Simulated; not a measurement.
# Polarity and tunnelling in Ru/BeO/Pd, part 7 of 7

Both polarities of the barrier in Ru/BeO/Pd, relaxed and compared. The lower electrode is Ru hcp(0001), the upper one Pd fcc(111); the barrier is BeO wurtzite(0001) (whole bilayers). In the first transport cell, after relaxation, the nearest pair of electrode and barrier is Ru–O at 2.15 Å, along the normal, at the lower face and Pd–Be at 2.39 Å, along the normal, at the upper one. All share a net of side 2.71 Å, which strains the lower electrode by -0.4 %, the upper one by -2.7 % and the barrier by +0.0 %, against typed lattice constants near PBE's. The first steps treat the bulk electrodes alone.

PBE DFT, plane waves, PAW files (the session's first sound run).

So far, transmission at the Fermi level (a spin, zone mean): step 5 (T(E) of the junction, polarity O face on the lower electrode, gap between the …) 5.5e-5; step 6 (conductance on a fine mesh, polarity O face on the lower electrode, gap between …) 5.4e-5; step 8 (transmission over a wide range of energy, polarity Be face on the lower …) 2.3e-4; step 9 (conductance on a fine mesh, polarity Be face on the lower electrode, gap …) 2.4e-4.

### 11. The same cell, other settings

This step: PBE DFT, plane waves, PAW files; ballistic transmission by layer matching between semi-infinite leads; changed: basis.ecutwfc = "800 eV", hamiltonian.dispersion = "d3bj".

System of this step: Ru/BeO/Pd. The cell holds 27 atoms: 11 Ru, 4 O, 4 Be and 8 Pd. Its edges and angles: a = 2.710 Å, b = 2.710 Å, c = 63.482 Å, α = 90.0°, β = 90.0°, γ = 120.0°. Regions: left electrode, 11 atoms (11 Ru); barrier, 8 atoms (4 O and 4 Be); right electrode, 8 atoms (8 Pd). Vacuum lies along c.

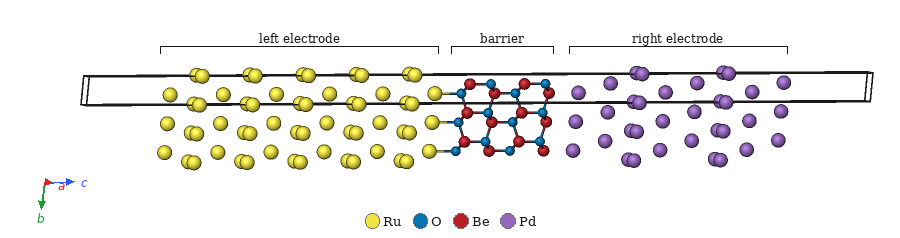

The cell of this step (ruthenium yellow, oxygen blue, beryllium red, palladium purple). 1×3×1 cells are drawn. Some periodic images of atoms are drawn too.

This run repeats an earlier one, its twin (the spectrum run, 8 atomic planes between the electrodes, O face on the lower electrode), with two settings changed (hamiltonian.dispersion, basis.ecutwfc; files written aside). It is meant to test that a pairwise dispersion term, which adds to the energy and not to the potential, leaves the transmission of fixed atoms as it is and whether the cutoff is converged. Where the input is shown as a difference, that is against the step before, not the twin.

input.yaml

```yaml
crystal:
  lattice:
    - [2.71, 0.0, 0.0]
    - [-1.355, 2.3469288443, 0.0]
    - [0.0, 0.0, 63.4816920735]
  atoms:
    - { symbol: Ru, position: [0.33333333, 0.66666667, 0.1102680123] }
    - { symbol: Ru, position: [0.0, 0.0, 0.1441870464] }
    - { symbol: Ru, position: [0.33333333, 0.66666667, 0.1781060804] }
    - { symbol: Ru, position: [0.0, 0.0, 0.2120251145] }
    - { symbol: Ru, position: [0.33333333, 0.66666667, 0.2459441486] }
    - { symbol: Ru, position: [0.0, 0.0, 0.2798631827] }
    - { symbol: Ru, position: [0.33333333, 0.66666667, 0.3137822168] }
    - { symbol: Ru, position: [0.0, 0.0, 0.3477012509] }
    - { symbol: Ru, position: [0.33333333, 0.66666667, 0.381620285] }
    - { symbol: Ru, position: [0.0, 0.0, 0.4155393191] }
    - { symbol: Ru, position: [0.33333333, 0.66666667, 0.4480039893] }
    - { symbol: O, position: [0.33333333, 0.66666667, 0.4818035845] }
    - { symbol: Be, position: [0.66666667, 0.33333333, 0.4893613695] }
    - { symbol: O, position: [0.66666667, 0.33333333, 0.5161000093] }
    - { symbol: Be, position: [0.33333333, 0.66666667, 0.5242114194] }
    - { symbol: O, position: [0.33333333, 0.66666667, 0.5507952143] }
    - { symbol: Be, position: [0.66666667, 0.33333333, 0.5589032864] }
    - { symbol: O, position: [0.66666667, 0.33333333, 0.5855899629] }
    - { symbol: Be, position: [0.33333333, 0.66666667, 0.5936787186] }
    - { symbol: Pd, position: [0.33333333, 0.66666667, 0.6312945196] }
    - { symbol: Pd, position: [0.66666667, 0.33333333, 0.6687195947] }
    - { symbol: Pd, position: [0.0, 0.0, 0.7055549935] }
    - { symbol: Pd, position: [0.33333333, 0.66666667, 0.7423903924] }
    - { symbol: Pd, position: [0.66666667, 0.33333333, 0.7792257912] }
    - { symbol: Pd, position: [0.0, 0.0, 0.81606119] }
    - { symbol: Pd, position: [0.33333333, 0.66666667, 0.8528965889] }
    - { symbol: Pd, position: [0.66666667, 0.33333333, 0.8897319877] }
kpoints:
  mp_grid: { grid: [12, 12, 1] }
scf:
  occupations: { method: fermi_dirac, width: 0.1 }
  max_iter: 150
hamiltonian:
  xc: pbe
  dispersion: d3bj
output:
  transmission:
    kmesh: [18, 18]
    e_range: [-2.5, 2.5]
    de: 0.1
    leads: [[4, 6], [23, 24]]
  dos: { projected: true, e_range: [-6, 5], de: 0.05 }
  write_potential: true
  write_density: true
  volumetric_format: npy
basis:
  ecutwfc: "800 eV"
```

On the command line:

```bash
> dft run input.yaml --threads 4 --pin off --max-ram 12288MiB --backend cpu --events-out ev --progress --plain --runs-dir out
```

Numbers of over 12 decimals in the logs are rounded to 6 here.

The program printed:

```text
[...]
Crystal: 27 atoms, lattice volume = 403.755 Å³
Basis set: ecut = 800 eV, 20825 PW (Γ)
Bands: 212, of which v1, the nominal top of the filled ones, is band 176 counted from 1 (175 counted from 0)
Symmetry: 6 space group operations
[...]
k-points: 19 of 144 (time reversal used)
[...]
SCF iter   1: F=—  HF=-123112.294976 eV  |F-HF|=—  |Δ(HF+E_count)|=         —  Δρ=4.19e-2  dr2=1.05e3  ethr=1.77e-3  ⟨swp⟩=7.2  Hψ=16389  notcnv=0  defer=81
[...]
SCF iter  12: F=-123111.365779 eV  HF=-123111.365779 eV  |F-HF|=6.01e-8  |Δ(HF+E_count)|=   2.50e-8  Δρ=1.75e-6  dr2=6.19e-8  ethr=2.84e-11  ⟨swp⟩=12.4  Hψ=12814  notcnv=0
SCF 1 converged in 12 iterations: F = -123111.365779 eV  dr2 = 6.19e-8
[...]
transmission: 237 of 2368 steps passed
transmission: 475 of 2368 steps passed
[...]
transmission: 2368 of 2368 steps passed
[...]
SCF converged after 12 iterations
Free energy (F): -123111.365779 eV
[...]
Internal energy: -123110.582163 eV  (E = F + TS)
E sigma→0 (E₀):  -123110.973971 eV
Entropy (-TS):   -0.783616 eV (-29.023 meV/atom)
Fermi energy:    14.705291 eV
[...]
--- Band table (eV; the first three rows and the last of 19) ---
  k-point 0: bands = [... 172 lower, 13.7023, 13.8137, 13.8137, 13.9909, 14.0254, 14.0254, 14.0554, 14.0554, ... 32 higher]
  k-point 1: bands = [... 172 lower, 13.6213, 13.6476, 13.7011, 13.8090, 13.8968, 13.9112, 13.9872, 14.0239, ... 32 higher]
  k-point 2: bands = [... 172 lower, 13.4681, 13.5019, 13.5878, 13.6166, 13.6856, 13.7810, 13.8792, 13.8909, ... 32 higher]
  k-point 18: bands = [... 172 lower, 14.4687, 14.9428, 15.3049, 15.4975, 15.6796, 15.6910, 15.7415, 15.7560, ... 32 higher]
--- Transmission ---
  basis      : 109 plane waves across, 64 finite elements along
  points     : 37, standing for a mesh of 18 x 18
[...]
channels       : 1.413580e0 a spin
[...]
slowest decay  : 0.0889 /Å at (0.2778, 0.1667)
[...]
channels       : 9.197531e-1 a spin
[...]
slowest decay  : 0.0133 /Å at (0.2778, 0.1111)
  junction   : crystal 0 to crystal 1, 17.39 to 47.60 Å
    transmission   : 5.544377e-5 a spin
[...]
```

Run time: 6.9 min. Hardware: 4 threads of Arm Neoverse V2, shared host; peak memory 6.8 GiB.

This step gave:

| Quantity | Value |
| --- | --- |
| free energy | -123111.3658 eV |
| Fermi energy | 14.71 eV |
| transmission at the Fermi level (a spin, zone mean) | 5.54e-5 |
| channels of the lower lead | 1.414 |
| channels of the upper lead | 0.9198 |
| potential step in the lower lead | 48.8 meV |
| potential step in the upper lead | 4.5 meV |

One spin. Table of transmission, zone mean by energy, zero at the Fermi level:

| energy (eV) | transmission, zone mean |
| --- | --- |
| -2.500 | 0.00247 |
| -2.000 | 0.00172 |
| -1.500 | 7.5e-4 |
| -1.400 | 0.00220 |
| -1.000 | 4.1e-4 |
| -0.500 | 1.4e-4 |
| 0.000 | 5.5e-5 |
| 0.500 | 4.1e-5 |
| 1.000 | 9.1e-5 |
| 1.500 | 1.1e-4 |
| 1.700 | 0.00151 |
| 2.000 | 5.3e-5 |
| 2.500 | 5.9e-5 |

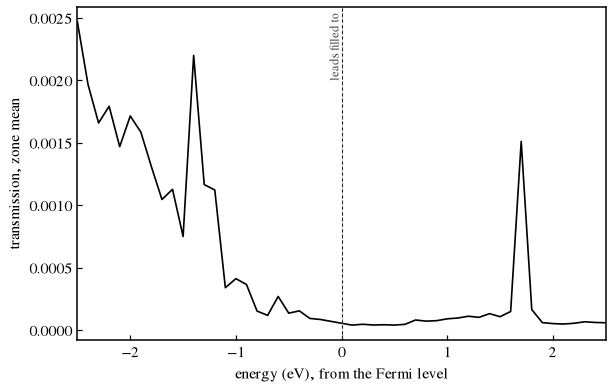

Transmission, zone mean against energy.

One spin. Table of open channels, zone mean by energy, zero at the Fermi level:

| energy (eV) | lower lead | upper lead |
| --- | --- | --- |
| -2.5000 | 1.66 | 1.83 |
| -2.3000 | 1.58 | 1.57 |
| -2.0000 | 1.46 | 1.86 |
| -1.8000 | 1.66 | 1.85 |
| -1.5000 | 1.73 | 1.90 |
| -1.3000 | 1.66 | 1.88 |
| -1.0000 | 1.47 | 1.74 |
| -0.8000 | 1.58 | 1.83 |
| -0.5000 | 1.56 | 1.76 |
| -0.3000 | 1.36 | 1.85 |
| 0.0000 | 1.41 | 0.920 |
| 0.2000 | 1.30 | 0.633 |
| 0.5000 | 1.36 | 0.522 |
| 0.7000 | 1.54 | 0.537 |
| 1.0000 | 1.91 | 0.574 |
| 1.2000 | 1.96 | 0.620 |
| 1.5000 | 1.69 | 0.657 |
| 1.7000 | 1.5 | 0.694 |
| 2.0000 | 0.574 | 0.694 |
| 2.2000 | 0.574 | 0.713 |
| 2.5000 | 0.630 | 0.731 |

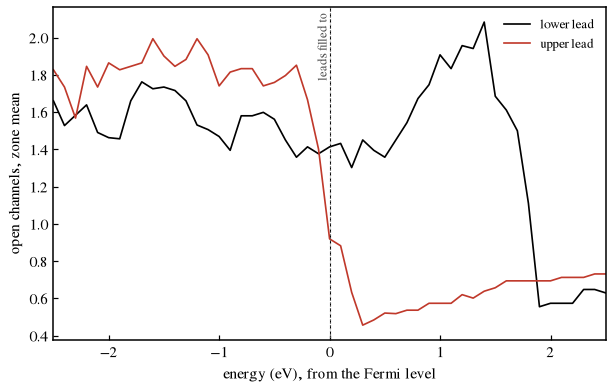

Open channels, zone mean against energy.

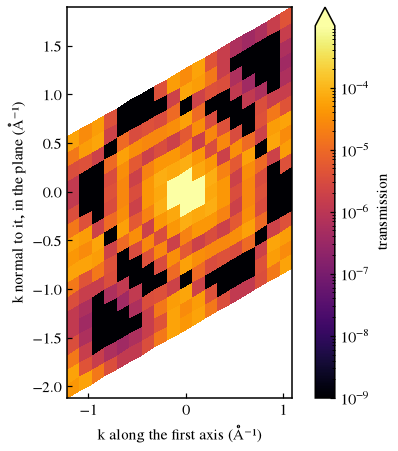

Transmission over k1 and k2. At 0.0000 eV from the Fermi level; zeros and values more than six decades under the largest are shown at that floor.

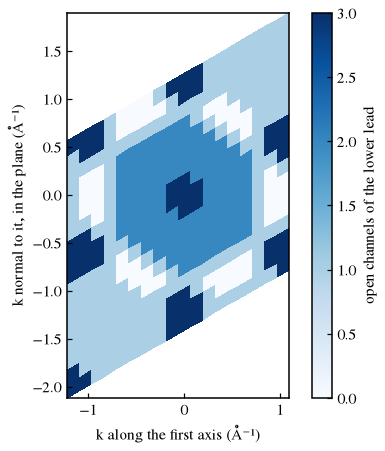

Open channels of the lower lead over k1 and k2. At 0.0000 eV from the Fermi level.

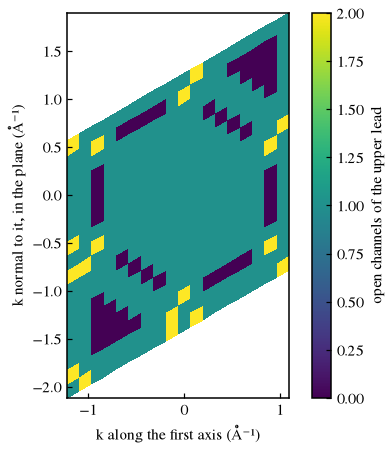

Open channels of the upper lead over k1 and k2. At 0.0000 eV from the Fermi level.

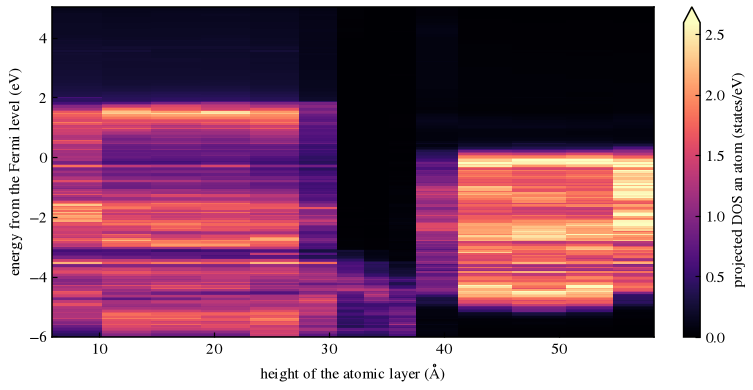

Projected DOS an atom over height of the atomic layer and energy from the Fermi level. Layers: Ru Ru Ru Ru Ru Ru Ru Ru Ru Ru Ru O Be O Be O Be O Be Pd Pd Pd Pd Pd Pd Pd Pd; projections on atoms miss part of the total, and the computed bands can run out at the top of the range; a column is the mean of 2 neighbouring layers, the last of those left over.

The transmission at the Fermi level, both spins, is 1.1e-4 against 1.1e-4 in the twin: no change within 1 %, at 2.9 times the CPU time.

### 12. Outcome

| Quantity | Value |
| --- | --- |
| conductance, O face on the lower electrode | 6.6e10 S/m² |
| conductance, Be face on the lower electrode | 3.1e11 S/m² |

The two polarities differ in conductance by a factor of 4.7, the better conductor being «Be face on the lower electrode», a contrast that the error estimates leave in doubt. The polarity here is that of growth: the two cells are two junctions, and whether a field could switch one into the other isn't tested. The distance between the electrodes differs too: it is 11.64 against 12.00 Å. For band edges and narrow resonances between the energies solved the program's estimate reaches 662 %, so such features can't be ruled out. The program's largest other error estimate on these conductances is 78 %, from the leads' potential steps, in the run that gave 3.1e11 S/m². In 2 of these 2 runs a lead's potential steps by more than 25 meV, which the program flags as too much. No spin-orbit coupling, phonons, disorder or image charges enter; the interfaces are ordered, one cell wide and lattice-matched by strain. Semilocal gaps are too small, which can bring a band edge of the barrier nearer to the Fermi level than it is.

[Logs are printed without paths, hosts, clocks, repeated set-up lines and the standing remarks that a program may print on its own settings, such as how far it seeks lower states.]

[Hosts, paths, dates, database ids (printed as entryN), source tags and the programs' standing remarks are cut or masked in the printed files.]
